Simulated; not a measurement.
# Li2O (111) on Zr(0001): work function and capacitance, part 5 of 6

Aim: how a film of Li2O (111) changes the work function of Zr(0001), and how thick it looks to a field.

Plane-wave DFT, LDA, built-in PAW.

So far, work function, upper face (eV): step 2 (the bare metal) 4.31; step 3 (7 atoms, units 1) 2.36; step 8 (10 atoms, units 2) 1.87.

## (11) Field on, atoms free, 10 atoms, units 2, field 0.1 V/Å

The same pair of relaxations in the field for this thickness.

The input, input.yaml:

```yaml
crystal:
  lattice:
    - [3.2668333279, -2.9e-09, 0.0]
    - [-1.6334166614, 2.8291606533, 0.0]
    - [0.0, 0.0, 32.194626798]
  atoms:
    - { symbol: Zr, position: [0.3333333333, 0.6666666667, 0.279549754] }
    - { symbol: Zr, position: [0.0, 0.0, 0.3587388422] }
    - { symbol: Zr, position: [0.3333333333, 0.6666666667, 0.4363423425] }
    - { symbol: Zr, position: [0.0, 0.0, 0.5127912584] }
    - { symbol: Li, position: [0.3333333333, 0.6666666667, 0.5758100765] }
    - { symbol: O, position: [1.0, 0.0, 0.5897074457] }
    - { symbol: Li, position: [0.6666666667, 0.3333333333, 0.6091224455] }
    - { symbol: Li, position: [1.0, 0.0, 0.6500496163] }
    - { symbol: O, position: [0.6666666667, 0.3333333333, 0.6689036828] }
    - { symbol: Li, position: [0.3333333333, 0.6666666667, 0.6887345243] }
kpoints:
  mp_grid: { grid: [12, 12, 1] }
hamiltonian:
  xc: lda
scf:
  occupations: { method: fermi_dirac, width: 0.1 }
  convergence: { dr2_threshold: 1.0e-10 }
efield:
  axis: 3
  dipole_correction: true
  ramp_position: 0.97
  ramp_width: 0.06
  amplitude: 0.1
relax:
  f_tol: 0.001
  max_steps: 60
  constraints: [{ sites: [0, 1] }]
output:
  write_potential: true
  write_density: true
  volumetric_format: npy
```

Launch:

```console
$ dft run input.yaml --threads 4 --pin off --max-ram 8192MiB --backend cpu --events-out ev --progress --plain --runs-dir out
```

Numbers of over 12 decimals in the logs are rounded to 6 here.

The log of the run:

```text
[...]
Crystal: 10 atoms, lattice volume = 297.555 Å³
Basis set: ecut = 420 eV, 5915 PW (Γ)
Bands: 46, of which v1, the nominal top of the filled ones, is band 36 counted from 1 (35 counted from 0)
Symmetry: 6 space group operations
[...]
k-points: 19 of 144 (time reversal used)
[...]
- { symbol: Zr, position: [-8.881784196952785e-17, 1.3322676294177097e-17, 0.512772] }
    - { symbol: Li, position: [0.333333, 0.666667, 0.575861] }
    - { symbol: O, position: [1.000000, 1.3322676411307164e-17, 0.589934] }
    - { symbol: Li, position: [0.666667, 0.333333, 0.609231] }
    - { symbol: Li, position: [1.000000, 1.3322676411307164e-17, 0.650131] }
    - { symbol: O, position: [0.666667, 0.333333, 0.669118] }
    - { symbol: Li, position: [0.333333, 0.666667, 0.688684] }
[key lines of the parts left out:]
SCF converged after 8 iterations
Free energy (F): -18231.152141 eV
Fermi energy:    3.791995 eV
Dipole field:    D = 0.138591 V/Å  (p = 0.227898 e·Å, saw-weighted, corrected)
```

The job ended after 42 s (4 threads of Arm Neoverse V1, shared host; peak memory 0.73 GiB; 2.7 min of CPU time).

The steps of the relaxation:

```
step  energy less that of the first step (eV)  largest force component (eV/Å)
   1                                   0.0000                          0.0218
   2                                  -0.0001                          0.0171
   3                                  -0.0001                          0.0071
   4                                  -0.0001                          0.0045
   5                                  -0.0001                          0.0001
```

Forces are held to the 6 operations that the run works with; a distortion that breaks them can't arise in this run.

The relaxed structure:

```xyz
10
Lattice="3.2668 0.0000 0.0000 -1.6334 2.8292 0.0000 0.0000 0.0000 32.1946" Properties=species:S:1:pos:R:3
Zr    0.0000    1.8861    9.0000
Zr    0.0000    0.0000   11.5495
Zr    0.0000    1.8861   14.0488
Zr    0.0000    0.0000   16.5085
Li    0.0000    1.8861   18.5396
O     3.2668    0.0000   18.9927
Li    1.6334    0.9431   19.6140
Li    3.2668    0.0000   20.9307
O     1.6334    0.9431   21.5420
Li    0.0000    1.8861   22.1719
```

The relaxation took 5 steps and lowered the energy by 1.3e-4 eV; the largest force on the free atoms ends at 1.4e-4 eV/Å.

The dipole is 0.228 e·Å.

## (12) Relaxing in the field, 10 atoms, units 2, field -0.1 V/Å

The opposite sign, again from the field-free geometry; the difference of the two cancels what relaxes without a field.

input.yaml: that of step 11 with these lines changed.

```diff
@@ -28,3 +28,3 @@
   ramp_width: 0.06
-  amplitude: 0.1
+  amplitude: -0.1
 relax:
```

The log of the run:

```text
[...]
Crystal: 10 atoms, lattice volume = 297.555 Å³
Basis set: ecut = 420 eV, 5915 PW (Γ)
Bands: 46, of which v1, the nominal top of the filled ones, is band 36 counted from 1 (35 counted from 0)
Symmetry: 6 space group operations
[...]
k-points: 19 of 144 (time reversal used)
[...]
- { symbol: Zr, position: [-8.881784196952785e-17, 1.33226762941771e-17, 0.512817] }
    - { symbol: Li, position: [0.333333, 0.666667, 0.575762] }
    - { symbol: O, position: [1.000000, 1.3322676411307164e-17, 0.589527] }
    - { symbol: Li, position: [0.666667, 0.333333, 0.609068] }
    - { symbol: Li, position: [1.000000, 1.3322676411307164e-17, 0.649986] }
    - { symbol: O, position: [0.666667, 0.333333, 0.668714] }
    - { symbol: Li, position: [0.333333, 0.666667, 0.688719] }
[key lines of the parts left out:]
SCF converged after 10 iterations
Free energy (F): -18231.126663 eV
Fermi energy:    3.747814 eV
Dipole field:    D = 0.015858 V/Å  (p = 0.026078 e·Å, saw-weighted, corrected)
```

Elapsed: 46 s, on 4 threads; peak memory 0.72 GiB.

Relaxation path:

```
step  energy less that of the first step (eV)  largest force component (eV/Å)
   1                                   0.0000                          0.0204
   2                                   0.0000                          0.0155
   3                                  -0.0001                          0.0062
   4                                  -0.0001                          0.0048
   5                                  -0.0001                          0.0009
```

Relaxation step 4 was tried and not accepted.

The run keeps the 6 symmetry operations that it works with, so distortions that break them were not tested.

The relaxed structure:

```cif
data_structure
_symmetry_space_group_name_H-M 'P 1'
_symmetry_Int_Tables_number 1
_cell_length_a 3.2668
_cell_length_b 3.2668
_cell_length_c 32.1946
_cell_angle_alpha 90.000
_cell_angle_beta 90.000
_cell_angle_gamma 120.000
_cell_volume 297.56
loop_
_atom_site_label
_atom_site_type_symbol
_atom_site_fract_x
_atom_site_fract_y
_atom_site_fract_z
_atom_site_occupancy
Zr1 Zr 0.33333 0.66667 0.27955 1
Zr2 Zr 0.00000 0.00000 0.35874 1
Zr3 Zr 0.33333 0.66667 0.43633 1
Zr4 Zr 0.00000 0.00000 0.51282 1
Li5 Li 0.33333 0.66667 0.57576 1
O6 O 0.00000 0.00000 0.58953 1
Li7 Li 0.66667 0.33333 0.60907 1
Li8 Li 0.00000 0.00000 0.64999 1
O9 O 0.66667 0.33333 0.66871 1
Li10 Li 0.33333 0.66667 0.68872 1
```

The relaxation took 5 steps and lowered the energy by 8.6e-5 eV; the largest force on the free atoms ends at 8.7e-4 eV/Å.

The dipole is 0.0261 e·Å.

## (13) Film on the metal, relaxed, 13 atoms, units 3

System of this step: 3 units of Li2O (111) on Zr(0001). The cell holds 13 atoms: 4 Zr, 6 Li and 3 O. Cell: a = 3.267 Å, b = 3.267 Å, c = 34.862 Å, α = 90.0°, β = 90.0°, γ = 120.0°. Regions: metal, 4 atoms (4 Zr); film, 9 atoms (6 Li and 3 O). Vacuum lies along c.

The next thickness, treated alike, to see whether the work function has settled and what the added layers screen.

The input, input.yaml:

```yaml
crystal:
  lattice:
    - [3.26683333, 0.0, 0.0]
    - [-1.63341666, 2.82916065, 0.0]
    - [0.0, 0.0, 34.8619850417]
  atoms:
    - { symbol: Zr, position: [0.33333333, 0.66666667, 0.2581608589] }
    - { symbol: Zr, position: [0.0, 0.0, 0.3312910361] }
    - { symbol: Zr, position: [0.33333333, 0.66666667, 0.4044212133] }
    - { symbol: Zr, position: [0.0, 0.0, 0.4775513905] }
    - { symbol: Li, position: [0.3333333333, 0.6666666667, 0.5505592814] }
    - { symbol: O, position: [0.9999999933, 6.7e-09, 0.5696872674] }
    - { symbol: Li, position: [0.6666666633, 0.3333333367, 0.5888152533] }
    - { symbol: Li, position: [0.9999999933, 6.7e-09, 0.6270712253] }
    - { symbol: O, position: [0.6666666633, 0.3333333367, 0.6461992113] }
    - { symbol: Li, position: [0.3333333333, 0.6666666667, 0.6653271972] }
    - { symbol: Li, position: [0.6666666633, 0.3333333367, 0.7035831692] }
    - { symbol: O, position: [0.3333333333, 0.6666666667, 0.7227111552] }
    - { symbol: Li, position: [0.9999999933, 6.7e-09, 0.7418391411] }
kpoints:
  mp_grid: { grid: [12, 12, 1] }
hamiltonian:
  xc: lda
scf:
  occupations: { method: fermi_dirac, width: 0.1 }
  convergence: { dr2_threshold: 1.0e-09 }
efield:
  axis: 3
  dipole_correction: true
  ramp_position: 0.97
  ramp_width: 0.06
relax:
  f_tol: 0.005
  max_steps: 90
  constraints: [{ sites: [0, 1] }]
output:
  write_potential: true
  write_density: true
  volumetric_format: npy
```

The log of the run:

```text
[...]
Crystal: 13 atoms, lattice volume = 322.208 Å³
Basis set: ecut = 420 eV, 6429 PW (Γ)
Bands: 55, of which v1, the nominal top of the filled ones, is band 42 counted from 1 (41 counted from 0)
Symmetry: 6 space group operations
[...]
k-points: 19 of 144 (time reversal used)
[...]
- { symbol: Li, position: [0.666667, 0.333333, 0.562752] }
    - { symbol: Li, position: [1.0, -7.594135720359218e-17, 0.600514] }
    - { symbol: O, position: [0.666667, 0.333333, 0.617955] }
    - { symbol: Li, position: [0.333333, 0.666667, 0.636678] }
    - { symbol: Li, position: [0.666667, 0.333333, 0.673624] }
    - { symbol: O, position: [0.333333, 0.666667, 0.691630] }
    - { symbol: Li, position: [1.0, -7.459712356772027e-17, 0.709387] }
[key lines of the parts left out:]
SCF converged after 9 iterations
Free energy (F): -19193.030293 eV
Fermi energy:    3.967550 eV
Dipole field:    D = 0.076991 V/Å  (p = 0.137094 e·Å, saw-weighted, corrected)
Work function:   Φ+ = 1.6821 eV   Φ− = 4.3663 eV
```

It took 2.4 min on 4 threads; peak memory 0.84 GiB; 9.3 min of CPU time.

The steps of the relaxation:

```
step  energy less that of the first step (eV)  largest force component (eV/Å)
   1                                   0.0000                          0.4269
   2                                  -0.0776                          0.2891
   3                                  -0.1376                          0.1235
   4                                  -0.1963                          0.0933
   5                                  -0.2458                          0.0943
   6                                  -0.2779                          0.0748
   7                                  -0.2900                          0.1156
   8                                  -0.2907                          0.0594
   9                                  -0.2910                          0.0337
  10                                  -0.2913                          0.0050
  11                                  -0.2913                          0.0016
```

Forces are held to the 6 operations that the run works with; a distortion that breaks them can't arise in this run.

The atoms that moved most (Å):

```
atom     dx     dy      dz  length
Li13  0.000  0.000  -1.131   1.131
 O12  0.000  0.000  -1.084   1.084
Li11  0.000  0.000  -1.044   1.044
Li10  0.000  0.000  -0.999   0.999
  O9  0.000  0.000  -0.985   0.985
 Li8  0.000  0.000  -0.926   0.926
 Li7  0.000  0.000  -0.909   0.909
  O6  0.000  0.000  -0.857   0.857
```

The relaxed structure:

```cif
data_structure
_symmetry_space_group_name_H-M 'P 1'
_symmetry_Int_Tables_number 1
_cell_length_a 3.2668
_cell_length_b 3.2668
_cell_length_c 34.8620
_cell_angle_alpha 90.000
_cell_angle_beta 90.000
_cell_angle_gamma 120.000
_cell_volume 322.21
loop_
_atom_site_label
_atom_site_type_symbol
_atom_site_fract_x
_atom_site_fract_y
_atom_site_fract_z
_atom_site_occupancy
Zr1 Zr 0.33333 0.66667 0.25816 1
Zr2 Zr 0.00000 0.00000 0.33129 1
Zr3 Zr 0.33333 0.66667 0.40300 1
Zr4 Zr 0.00000 0.00000 0.47350 1
Li5 Li 0.33333 0.66667 0.53186 1
O6 O 0.00000 0.00000 0.54512 1
Li7 Li 0.66667 0.33333 0.56275 1
Li8 Li 0.00000 0.00000 0.60051 1
O9 O 0.66667 0.33333 0.61795 1
Li10 Li 0.33333 0.66667 0.63668 1
Li11 Li 0.66667 0.33333 0.67362 1
O12 O 0.33333 0.66667 0.69163 1
Li13 Li 0.00000 0.00000 0.70939 1
```

Running mean over 2.549 and then 2.667 Å of the planar mean; the ramp of the sawtooth is left out. Table of electron's electrostatic potential energy less the Fermi level by z:

```
z (Å)  electron's electrostatic potential energy less the Fermi level (eV)
    4                                                                 4.36
    6                                                                 3.65
    8                                                                -3.62
   10                                                                -7.99
   12                                                                -8.13
   14                                                                -8.26
   16                                                                -8.31
   18                                                                -6.29
   20                                                                -5.08
   22                                                                -4.84
   24                                                                -4.23
   26                                                               -0.382
   28                                                                 1.55
   30                                                                 1.67
```

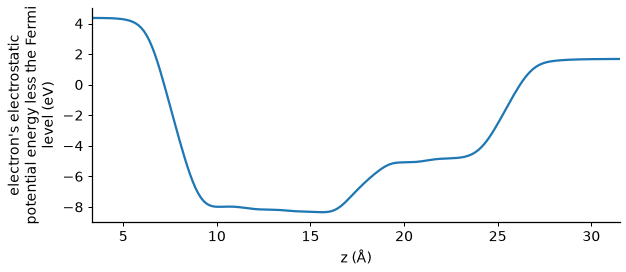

Electron's electrostatic potential energy less the Fermi level, plotted against z.

The relaxation took 11 steps and lowered the energy by 0.29 eV; the largest force on the free atoms ends at 0.0016 eV/Å.

By hand: a sheet of dipoles makes a step −p/(ε₀A) in the electron's potential. With e/ε₀ = 180.95 V·Å, p = 0.1371 e·Å and A = 9.24 Å², that is −180.95 × (0.1371) / 9.24 = -2.684 eV, and the two vacuum levels of the run differ by -2.684 eV.

The work function is now 1.68 eV, -2.63 eV from the bare metal.

## (14) Single point, 13 atoms, units 3, field 0.1 V/Å

The input, input.yaml:

```yaml
crystal:
  lattice:
    - [3.2668333279, -2.9e-09, 0.0]
    - [-1.6334166614, 2.8291606533, 0.0]
    - [0.0, 0.0, 34.8619850417]
  atoms:
    - { symbol: Zr, position: [0.3333333333, 0.6666666667, 0.2581608589] }
    - { symbol: Zr, position: [0.0, 0.0, 0.3312910361] }
    - { symbol: Zr, position: [0.3333333333, 0.6666666667, 0.4030017485] }
    - { symbol: Zr, position: [0.0, 0.0, 0.4734998658] }
    - { symbol: Li, position: [0.3333333333, 0.6666666667, 0.5318628524] }
    - { symbol: O, position: [1.0, 0.0, 0.5451169951] }
    - { symbol: Li, position: [0.6666666667, 0.3333333333, 0.5627520755] }
    - { symbol: Li, position: [1.0, 0.0, 0.6005143249] }
    - { symbol: O, position: [0.6666666667, 0.3333333333, 0.617954692] }
    - { symbol: Li, position: [0.3333333333, 0.6666666667, 0.6366777953] }
    - { symbol: Li, position: [0.6666666667, 0.3333333333, 0.6736244841] }
    - { symbol: O, position: [0.3333333333, 0.6666666667, 0.6916298783] }
    - { symbol: Li, position: [1.0, 0.0, 0.7093867334] }
kpoints:
  mp_grid: { grid: [12, 12, 1] }
hamiltonian:
  xc: lda
scf:
  occupations: { method: fermi_dirac, width: 0.1 }
  convergence: { dr2_threshold: 1.0e-10 }
efield:
  axis: 3
  dipole_correction: true
  ramp_position: 0.97
  ramp_width: 0.06
  amplitude: 0.1
output:
  write_potential: true
  write_density: true
  volumetric_format: npy
```

The log of the run:

```text
[...]
Crystal: 13 atoms, lattice volume = 322.208 Å³
Basis set: ecut = 420 eV, 6429 PW (Γ)
Bands: 55, of which v1, the nominal top of the filled ones, is band 42 counted from 1 (41 counted from 0)
Symmetry: 6 space group operations
[...]
k-points: 19 of 144 (time reversal used)
[...]
k-point 0: bands = [... 38 lower, 3.9353, 4.0717, 4.5839, 4.6827, 4.6827, 4.7233, 4.7233, 4.9256, ... 9 higher]
  k-point 1: bands = [... 38 lower, 3.8766, 4.1881, 4.2646, 4.4600, 4.5225, 4.6152, 4.8121, 4.8681, ... 9 higher]
  k-point 2: bands = [... 38 lower, 3.5424, 3.7355, 3.9072, 4.1618, 4.3321, 4.5292, 4.6482, 5.0278, ... 9 higher]
  k-point 18: bands = [... 38 lower, 2.8829, 3.2351, 3.4091, 3.7434, 4.0688, 4.1073, 4.1542, 4.2639, ... 9 higher]
[key lines of the parts left out:]
SCF converged after 29 iterations
Free energy (F): -19193.049560 eV
Fermi energy:    3.977327 eV
Dipole field:    D = 0.139218 V/Å  (p = 0.247896 e·Å, saw-weighted, corrected)
```

The job ended after 34 s (4 threads; peak memory 0.91 GiB; 2.2 min of CPU time).

The dipole is 0.248 e·Å.

## (15) Single point, 13 atoms, units 3, field -0.1 V/Å

input.yaml: that of step 14 with these lines changed.

```diff
@@ -31,3 +31,3 @@
   ramp_width: 0.06
-  amplitude: 0.1
+  amplitude: -0.1
 output:
```

The log of the run:

```text
[...]
Crystal: 13 atoms, lattice volume = 322.208 Å³
Basis set: ecut = 420 eV, 6429 PW (Γ)
Bands: 55, of which v1, the nominal top of the filled ones, is band 42 counted from 1 (41 counted from 0)
Symmetry: 6 space group operations
[...]
k-points: 19 of 144 (time reversal used)
[...]
k-point 0: bands = [... 38 lower, 3.9372, 3.9594, 4.5563, 4.6515, 4.6515, 4.6931, 4.6931, 4.9021, ... 9 higher]
  k-point 1: bands = [... 38 lower, 3.8695, 4.0771, 4.2347, 4.4315, 4.5018, 4.5835, 4.7809, 4.8378, ... 9 higher]
  k-point 2: bands = [... 38 lower, 3.5171, 3.7066, 3.8780, 4.1383, 4.3058, 4.4250, 4.6205, 4.9974, ... 9 higher]
  k-point 18: bands = [... 38 lower, 2.8525, 3.2048, 3.3791, 3.7135, 4.0367, 4.0761, 4.1234, 4.2339, ... 9 higher]
[key lines of the parts left out:]
SCF converged after 34 iterations
Free energy (F): -19193.022221 eV
Fermi energy:    3.947075 eV
Dipole field:    D = 0.013385 V/Å  (p = 0.023835 e·Å, saw-weighted, corrected)
```

The job ended after 37 s (4 threads; peak memory 0.91 GiB; 2.4 min of CPU time).

The dipole is 0.0238 e·Å.

## (16) Field on, atoms free, 13 atoms, units 3, field 0.1 V/Å

The same pair of relaxations in the field for this thickness.

input.yaml: that of step 15 with these lines changed.

```diff
@@ -31,3 +31,7 @@
   ramp_width: 0.06
-  amplitude: -0.1
+  amplitude: 0.1
+relax:
+  f_tol: 0.001
+  max_steps: 60
+  constraints: [{ sites: [0, 1] }]
 output:
```

The log of the run:

```text
[...]
Crystal: 13 atoms, lattice volume = 322.208 Å³
Basis set: ecut = 420 eV, 6429 PW (Γ)
Bands: 55, of which v1, the nominal top of the filled ones, is band 42 counted from 1 (41 counted from 0)
Symmetry: 6 space group operations
[...]
k-points: 19 of 144 (time reversal used)
[...]
- { symbol: Li, position: [0.666667, 0.333333, 0.562816] }
    - { symbol: Li, position: [1.000000, -2.311706996125589e-17, 0.600579] }
    - { symbol: O, position: [0.666667, 0.333333, 0.618098] }
    - { symbol: Li, position: [0.333333, 0.666667, 0.636746] }
    - { symbol: Li, position: [0.666667, 0.333333, 0.673684] }
    - { symbol: O, position: [0.333333, 0.666667, 0.691773] }
    - { symbol: Li, position: [1.000000, -2.3103041184862143e-17, 0.709390] }
[key lines of the parts left out:]
SCF converged after 7 iterations
Free energy (F): -19193.049638 eV
Fermi energy:    3.981431 eV
Dipole field:    D = 0.140029 V/Å  (p = 0.249340 e·Å, saw-weighted, corrected)
```

It took 66 s on 4 threads; peak memory 0.83 GiB.

The relaxation took 5 steps and lowered the energy by 7.8e-5 eV; the largest force on the free atoms ends at 4.9e-4 eV/Å.

The dipole is 0.249 e·Å.

## (17) Relaxing in the field, 13 atoms, units 3, field -0.1 V/Å

The opposite sign, again from the field-free geometry; the difference of the two cancels what relaxes without a field.

input.yaml: that of step 16 with these lines changed.

```diff
@@ -31,3 +31,3 @@
   ramp_width: 0.06
-  amplitude: 0.1
+  amplitude: -0.1
 relax:
```

The log of the run:

```text
[...]
Crystal: 13 atoms, lattice volume = 322.208 Å³
Basis set: ecut = 420 eV, 6429 PW (Γ)
Bands: 55, of which v1, the nominal top of the filled ones, is band 42 counted from 1 (41 counted from 0)
Symmetry: 6 space group operations
[...]
k-points: 19 of 144 (time reversal used)
[...]
- { symbol: Li, position: [0.666667, 0.333333, 0.562701] }
    - { symbol: Li, position: [1.000000, -2.309112978404138e-17, 0.600465] }
    - { symbol: O, position: [0.666667, 0.333333, 0.617826] }
    - { symbol: Li, position: [0.333333, 0.666667, 0.636626] }
    - { symbol: Li, position: [0.666667, 0.333333, 0.673582] }
    - { symbol: O, position: [0.333333, 0.666667, 0.691508] }
    - { symbol: Li, position: [1.000000, -2.3105850290222373e-17, 0.709402] }
[key lines of the parts left out:]
SCF converged after 9 iterations
Free energy (F): -19193.022296 eV
Fermi energy:    3.942897 eV
Dipole field:    D = 0.012580 V/Å  (p = 0.022400 e·Å, saw-weighted, corrected)
```

Elapsed: 68 s, on 4 threads; peak memory 0.83 GiB.

The relaxation took 5 steps and lowered the energy by 7.5e-5 eV; the largest force on the free atoms ends at 3.2e-4 eV/Å.

The dipole is 0.0224 e·Å.

(Part 5 of 6 ends here.)

[Logs are printed without paths, hosts, clocks, repeated set-up lines and the standing remarks that a program may print on its own settings, such as how far it seeks lower states.]

[Hosts, paths, dates, database ids (printed as entryN), source tags and the programs' standing remarks are cut or masked in the printed files.]

[Maps of the electrostatic potential energy from the program leave out the sawtooth potential of an applied field or a dipole correction, so their vacuum need not be flat; planar profiles and work functions include it.]
